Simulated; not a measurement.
# F3H2HfN: molecular dynamics, part 2 of 2

Purpose: to follow the molecule's vibrations and see whether its bonds hold. The start is relaxed first. Runs: 100 steps of 1 fs under a Nosé-Hoover thermostat, set from 500 K to 1000 K by a schedule; 100 steps of 1 fs under a Langevin thermostat, set from 1500 K to 10 K by a schedule; 100 steps of 0.5 fs under a Nosé-Hoover thermostat at 1000 K.

RHF/def2-SVP. Earlier steps stand in the parts before.

**10. Frames from the trajectory**

Positions (Å) and forces (eV/Å):

```xyz
7
time_fs=12.0 T=522 dE=0.6115
Hf    0.008    0.020    0.056   -2.991   -1.138   -3.754
N     0.116    0.010    1.982    2.043    1.319    2.054
H    -0.768   -0.135    2.396   -0.520    0.044    1.572
H     0.856    0.517    2.524   -1.767   -1.188   -0.274
F     1.771   -0.111   -0.479    2.314    0.195   -0.714
F    -1.014    1.534   -0.661    0.458   -0.346    0.387
F    -0.877   -1.614   -0.638    0.464    1.113    0.730
7
time_fs=25.0 T=557 dE=0.5735
Hf   -0.018    0.037    0.045    0.789   -2.026   -1.204
N     0.182    0.057    2.059   -2.110   -0.501    2.042
H    -0.523   -0.238    2.765   -0.138   -0.158   -1.699
H     0.770    0.385    2.786    1.772    0.722   -0.357
F     1.838   -0.259   -0.495   -1.097    0.726    0.110
F    -1.060    1.507   -0.694    0.441   -0.298    0.253
F    -0.801   -1.645   -0.659    0.343    1.535    0.855
7
time_fs=38.0 T=649 dE=0.6951
Hf   -0.049    0.044    0.037    2.934   -0.847    1.619
N     0.132    0.086    2.200    1.129    0.398   -2.648
H    -0.220   -0.677    2.728   -0.357   -0.417    0.690
H     1.121    0.219    2.470   -1.114   -0.067   -0.001
F     1.843   -0.322   -0.504   -1.848    0.960    0.415
F    -1.101    1.432   -0.747   -0.087    0.454   -0.113
F    -0.729   -1.579   -0.632   -0.657   -0.481    0.038
7
time_fs=50.0 T=773 dE=0.9168
Hf   -0.044    0.061    0.042    0.176   -0.582    1.685
N     0.094    0.086    2.158   -2.631   -3.458   -0.412
H     0.057   -0.771    2.807   -0.151    2.324   -1.576
H     0.978    0.443    2.250    2.928    1.315    1.048
F     1.717   -0.309   -0.550    0.900    0.513   -0.262
F    -1.156    1.331   -0.819   -0.393    1.141   -0.333
F    -0.766   -1.502   -0.667   -0.829   -1.252   -0.151
7
time_fs=62.0 T=930 dE=0.7623
Hf   -0.046    0.087    0.051   -1.191   -1.362   -2.827
N     0.149    0.117    2.022    1.509    3.195    1.992
H    -0.170   -0.421    2.745   -1.499   -2.644    1.614
H     0.557    0.833    2.672   -0.163   -0.423   -1.841
F     1.676   -0.221   -0.675    0.864    0.450   -0.242
F    -1.209    1.321   -0.880    0.344    0.566    0.403
F    -0.869   -1.467   -0.753    0.135    0.218    0.901
7
time_fs=75.0 T=680 dE=0.7859
Hf   -0.047    0.111    0.034   -0.420   -1.062   -2.474
N     0.166    0.181    2.103   -1.681   -1.867   -1.489
H    -0.442   -0.552    2.558    1.316    1.867    0.047
H     0.218    1.074    2.539   -0.156    0.074    1.146
F     1.699   -0.105   -0.813   -0.775    0.448    0.566
F    -1.242    1.345   -0.912    0.987    0.009    0.987
F    -1.012   -1.397   -0.751    0.730    0.532    1.217
7
time_fs=88.0 T=532 dE=0.5457
Hf   -0.053    0.111    0.007    0.436    0.541    0.366
N     0.098    0.252    2.128   -1.208   -0.170    0.357
H    -0.266   -0.454    2.786    0.510    0.104   -0.977
H     0.028    1.069    2.740    0.426   -0.082   -0.877
F     1.675    0.000   -0.881   -0.520    0.168    0.422
F    -1.210    1.351   -0.887    0.463    0.573    0.423
F    -1.076   -1.305   -0.694   -0.107   -1.134    0.285
7
time_fs=100.0 T=580 dE=0.3312
Hf   -0.056    0.106   -0.005   -0.664    0.144    0.608
N     0.000    0.302    2.071    0.368    1.577   -1.171
H     0.116   -0.452    2.684    0.022   -1.254    0.993
H     0.180    1.143    2.622   -0.256   -0.469   -0.472
F     1.620    0.094   -0.915    0.615   -0.016   -0.104
F    -1.157    1.390   -0.847   -0.084    1.003   -0.030
F    -1.123   -1.336   -0.608   -0.002   -0.986    0.176
```

On run 2: Under a schedule from 1500 to 10 K over 100 fs, the atoms average 514 K over the last tenth of the run. Such a rate, of order 10^16 K/s, is far beyond any furnace or quench, and the atoms lag the set-point. The bonding pattern survives the run.

**11. Run 3**

100 steps of 0.5 fs under a Nosé-Hoover thermostat at 1000 K, from the relaxed start.

Input file input.yaml:

```yaml
crystal:
  periodic: [false, false, false]
  atoms:
    - { symbol: Hf, position_ang: [0.005971, -0.005222, 0.038825] }
    - { symbol: "N", position_ang: [0.011335, -0.012046, 2.07146] }
    - { symbol: H, position_ang: [-0.76503, -0.248926, 2.666386] }
    - { symbol: H, position_ang: [0.790043, 0.235611, 2.65876] }
    - { symbol: F, position_ang: [1.839063, 0.0332, -0.530039] }
    - { symbol: F, position_ang: [-0.918959, 1.546947, -0.621496] }
    - { symbol: F, position_ang: [-0.960523, -1.549563, -0.571797] }
basis:
  gaussian: { orbitals: def2-SVP }
hamiltonian:
  xc: hf
md:
  timestep: 0.5
  n_steps: 100
  ensemble: nvt_nose_hoover
  temperature: 1000.0
  initial_velocities: maxwell_boltzmann
  seed: 564217
  nose_hoover: { tau: 50.0, chain_length: 5 }
```

Launch:

```sh
$ dft run input.yaml --threads 1 --pin off --max-ram 2048MiB --backend cpu --events-out ev --progress --plain --runs-dir out
```

The log of the run (excerpt; [...] marks lines left out):

```text
Warning: RAYON_NUM_THREADS=1 ignored (pool sized by the plan → 1); use --threads N
[...]
Functional definition: HF
[...]
1026 factors; integrals over basis functions are off by at most 3.4e-4 eV
[...]
mean field -10923.14613394 eV, -401.4182164479 hartree, gradient 2.0e-5 eV, S^2 0.000000; 0 other end points of the search recorded, 0 dependent functions left out
[...]
reference -10923.14613394 eV, -401.4182164479 hartree; 24, 24 occupied and 74, 74 virtual orbitals, 1026 factors
md step     0: t =     0.00 fs  T =  1000.0 K  F+E_penalty+E_count = -10923.14613394 eV  E_kin = 0.646300 eV  conserved = -10922.49983394 eV  (35 SCF iters)
[...]
md step    12: t =     6.00 fs  T =   614.1 K  F+E_penalty+E_count = -10922.89537263 eV  E_kin = 0.396896 eV  conserved = -10922.49913319 eV  (38 SCF iters)
[...]
md step    24: t =    12.00 fs  T =   262.5 K  F+E_penalty+E_count = -10922.66506649 eV  E_kin = 0.169670 eV  conserved = -10922.49929093 eV  (40 SCF iters)
[...]
md step    36: t =    18.00 fs  T =   289.7 K  F+E_penalty+E_count = -10922.67853272 eV  E_kin = 0.187246 eV  conserved = -10922.49928979 eV  (40 SCF iters)
[...]
md step    48: t =    24.00 fs  T =   656.9 K  F+E_penalty+E_count = -10922.89837335 eV  E_kin = 0.424544 eV  conserved = -10922.49928391 eV  (38 SCF iters)
md step    49: t =    24.50 fs  T =   689.8 K  F+E_penalty+E_count = -10922.91733765 eV  E_kin = 0.445831 eV  conserved = -10922.49925390 eV  (38 SCF iters)
```

**12. The log goes on: dynamics from the start**

Output, continued (excerpt; [...] marks lines left out):

```text
md step    50: t =    25.00 fs  T =   724.2 K  F+E_penalty+E_count = -10922.93702323 eV  E_kin = 0.468024 eV  conserved = -10922.49919061 eV  (38 SCF iters)
[...]
md step    62: t =    31.00 fs  T =   980.3 K  F+E_penalty+E_count = -10923.06194582 eV  E_kin = 0.633540 eV  conserved = -10922.49950001 eV  (38 SCF iters)
[...]
md step    74: t =    37.00 fs  T =   511.2 K  F+E_penalty+E_count = -10922.72259484 eV  E_kin = 0.330401 eV  conserved = -10922.49913414 eV  (39 SCF iters)
[...]
md step    86: t =    43.00 fs  T =   318.0 K  F+E_penalty+E_count = -10922.57534450 eV  E_kin = 0.205499 eV  conserved = -10922.49915121 eV  (38 SCF iters)
[...]
md step    98: t =    49.00 fs  T =   739.1 K  F+E_penalty+E_count = -10922.81360321 eV  E_kin = 0.477656 eV  conserved = -10922.49936193 eV  (38 SCF iters)
[...]
md step    99: t =    49.50 fs  T =   780.1 K  F+E_penalty+E_count = -10922.83525216 eV  E_kin = 0.504166 eV  conserved = -10922.49936427 eV  (38 SCF iters)
[...]
md step   100: t =    50.00 fs  T =   817.2 K  F+E_penalty+E_count = -10922.85415703 eV  E_kin = 0.528178 eV  conserved = -10922.49939299 eV  (39 SCF iters)
Total energy: -10922.85415703 eV, -401.4074864942 hartree
Atom 0 at     0.025413     0.012221     0.032876 Å, force    -0.144526    -0.153630     0.884040 eV/Å
Atom 1 at    -0.119529     0.136656     2.077412 Å, force     1.335491    -1.435878    -0.025541 eV/Å
Atom 2 at    -0.621304     0.471606     2.888915 Å, force     0.010217     0.065086    -0.611031 eV/Å
Atom 3 at     0.564766    -0.559992     2.436094 Å, force    -0.725285     0.830049    -0.021850 eV/Å
Atom 4 at     1.878565    -0.171807    -0.553532 Å, force    -0.500798     0.219697     0.212943 eV/Å
Atom 5 at    -1.094967     1.452688    -0.472459 Å, force    -0.058736     0.600098    -0.492284 eV/Å
Atom 6 at    -0.905860    -1.519819    -0.645836 Å, force     0.083637    -0.125423     0.053724 eV/Å
Dipole moment:     0.155249     0.045688     0.497085 e Å
```

It took 3.5 min on 1 thread of Arm Neoverse V1, shared host; peak memory 0.19 GiB.

**13. What the atoms did**

The trajectory, every 6 steps (energies from step 0):

```csv
time (fs),T (K),potential energy change (meV/atom),conserved energy change (meV/atom)
0.0,1000,0.0,0.00
3.0,837,15.1,0.06
6.0,614,35.8,0.10
9.0,468,49.5,0.05
12.0,263,68.7,0.08
15.0,139,80.4,0.13
18.0,290,66.8,0.08
21.0,490,49.2,0.06
24.0,657,35.4,0.08
27.0,894,15.8,0.07
30.0,1018,7.4,0.02
33.0,860,25.2,0.04
36.0,577,53.8,0.12
39.0,411,71.0,0.09
42.0,329,80.0,0.08
45.0,351,79.6,0.16
48.0,646,54.8,0.06
50.0,817,41.7,0.06
```

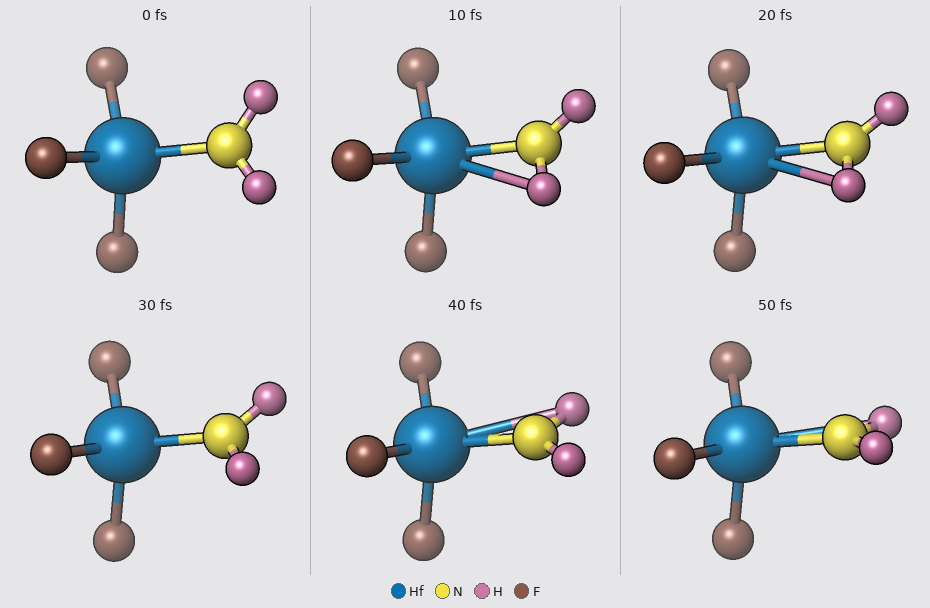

The system at six times, viewed from a chosen angle. Sticks join atoms within a bonding distance in each frame.

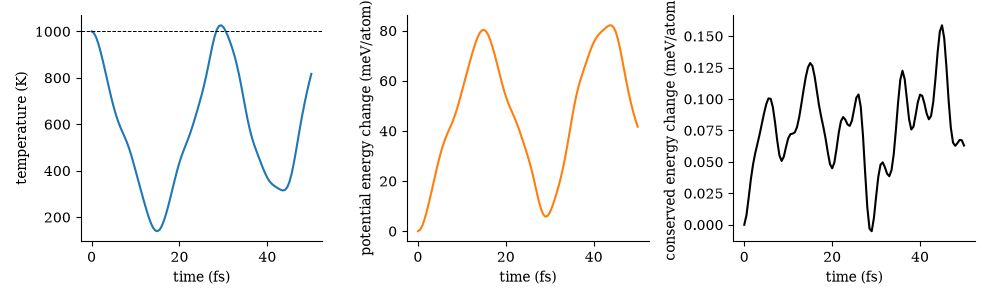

Traces against time; each panel has its own scale. The dashed line is the set temperature.

**14. Snapshots as a file**

Positions (Å) and forces (eV/Å):

```xyz
7
time_fs=6.0 T=614 dE=0.2508
Hf    0.011   -0.011    0.043   -0.427    1.920   -1.028
N     0.037   -0.010    2.054   -0.239    0.538    1.604
H    -0.860   -0.047    2.516   -0.468   -0.313   -0.330
H     0.602    0.271    2.856    0.415   -0.251   -1.028
F     1.848    0.008   -0.531   -0.282   -0.020    0.024
F    -0.988    1.607   -0.633    1.071   -1.717    0.731
F    -0.954   -1.540   -0.585   -0.069   -0.156    0.026
7
time_fs=12.5 T=230 dE=0.5025
Hf    0.016   -0.014    0.045   -0.517    2.598   -1.134
N     0.043    0.002    2.064   -1.024    0.312   -0.632
H    -0.970    0.086    2.232    0.809   -0.075    0.890
H     0.591    0.265    2.871   -0.375   -0.217   -0.230
F     1.851   -0.020   -0.531   -0.354   -0.014    0.016
F    -1.041    1.639   -0.632    1.551   -2.378    1.026
F    -0.949   -1.534   -0.598   -0.091   -0.225    0.064
7
time_fs=19.0 T=367 dE=0.4193
Hf    0.020   -0.011    0.044   -0.902    2.289   -1.199
N     0.027    0.020    2.054   -1.458    0.242   -0.870
H    -0.962    0.192    2.261    0.487   -0.168    0.524
H     0.556    0.204    2.868    0.492   -0.025    0.564
F     1.848   -0.048   -0.532   -0.143    0.018   -0.036
F    -1.063    1.621   -0.608    1.546   -2.217    0.924
F    -0.945   -1.531   -0.610   -0.021   -0.139    0.093
7
time_fs=25.0 T=724 dE=0.2091
Hf    0.022   -0.004    0.041   -1.129    1.216   -1.065
N    -0.011    0.045    2.039   -0.013    0.287    1.381
H    -0.886    0.249    2.479   -0.902    0.002   -0.257
H     0.574    0.094    2.857    0.755   -0.281   -0.533
F     1.842   -0.074   -0.533    0.203    0.058   -0.096
F    -1.054    1.562   -0.569    1.017   -1.282    0.469
F    -0.942   -1.532   -0.619    0.068   -0.001    0.101
7
time_fs=31.0 T=980 dE=0.0842
Hf    0.021    0.006    0.036   -0.433   -0.910    0.170
N    -0.059    0.080    2.056    0.834   -0.239    0.875
H    -0.895    0.272    2.603    0.670   -0.129   -0.078
H     0.762   -0.108    2.662   -1.329    0.283   -0.534
F     1.840   -0.101   -0.535    0.494    0.108   -0.111
F    -1.027    1.479   -0.520   -0.358    0.780   -0.415
F    -0.938   -1.532   -0.627    0.122    0.106    0.093
7
time_fs=37.5 T=485 dE=0.4426
Hf    0.020    0.015    0.031    1.143   -3.541    1.910
N    -0.097    0.115    2.080   -0.220   -0.069   -1.155
H    -0.813    0.275    2.781    0.702   -0.149   -0.278
H     0.746   -0.293    2.430    0.103   -0.092    1.073
F     1.847   -0.128   -0.541    0.436    0.179   -0.068
F    -1.007    1.405   -0.475   -2.309    3.518   -1.546
F    -0.930   -1.531   -0.635    0.145    0.154    0.063
7
time_fs=44.0 T=317 dE=0.5751
Hf    0.022    0.017    0.030    1.377   -3.129    2.086
N    -0.122    0.139    2.078    0.955   -0.874   -0.358
H    -0.609    0.277    2.934   -1.115    0.775   -0.127
H     0.614   -0.429    2.462    0.802   -0.335   -0.183
F     1.863   -0.152   -0.548   -0.045    0.225    0.038
F    -1.032    1.398   -0.460   -2.111    3.263   -1.498
F    -0.919   -1.526   -0.641    0.139    0.076    0.041
7
time_fs=50.0 T=817 dE=0.2920
Hf    0.025    0.012    0.033   -0.144   -0.154    0.884
N    -0.119    0.137    2.077    1.335   -1.436   -0.025
H    -0.621    0.472    2.889    0.010    0.065   -0.611
H     0.565   -0.560    2.436   -0.725    0.830   -0.022
F     1.879   -0.172   -0.553   -0.501    0.220    0.213
F    -1.095    1.453   -0.472   -0.059    0.600   -0.492
F    -0.906   -1.520   -0.646    0.084   -0.125    0.054
```

Reading of run 3. Against a set 1000 K the second half averages 644 K with a spread of 243 K; 48 meV/atom has gone into potential energy, and a thermostat that acts over some 50 fs has not made it up in 50 fs. The conserved energy strays from its start by at most 0.16 meV/atom, 0.3 % of the mean kinetic energy, so a step of 0.5 fs is short enough over this time. No bond forms or breaks.

**15. Summary of results**

The summary covers parts 1 to 2.

```
                                     quantity                                    value
                      relaxation of the start                  5 moves, 0.716 eV lower
                                run 1: length                        100 steps of 1 fs
      run 1: temperature, first and last step                            500 and 419 K
              run 1: temperature, second half            mean 325 K, from 225 to 455 K
         run 1: potential energy, second half  +25 meV/atom from this run's first step
run 1: largest change of the conserved energy                            1.25 meV/atom
                run 1: bonds formed or broken                                        0
                                run 2: length                        100 steps of 1 fs
      run 2: temperature, first and last step                           1286 and 580 K
              run 2: temperature, second half           mean 721 K, from 394 to 1227 K
         run 2: potential energy, second half  +97 meV/atom from this run's first step
                run 2: bonds formed or broken                                        0
                                run 3: length                      100 steps of 0.5 fs
      run 3: temperature, first and last step                           1000 and 817 K
              run 3: temperature, second half           mean 644 K, from 315 to 1026 K
         run 3: potential energy, second half  +48 meV/atom from this run's first step
run 3: largest change of the conserved energy                            0.16 meV/atom
                run 3: bonds formed or broken                                        0
```

Mean temperatures of the second halves: 325 K, 721 K, 644 K. No bond formed or broke in any run. A run of 50 fs with 7 atoms shows the motion but fixes no equilibrium value. The nuclei move classically, without zero-point motion, which matters most for hydrogen.
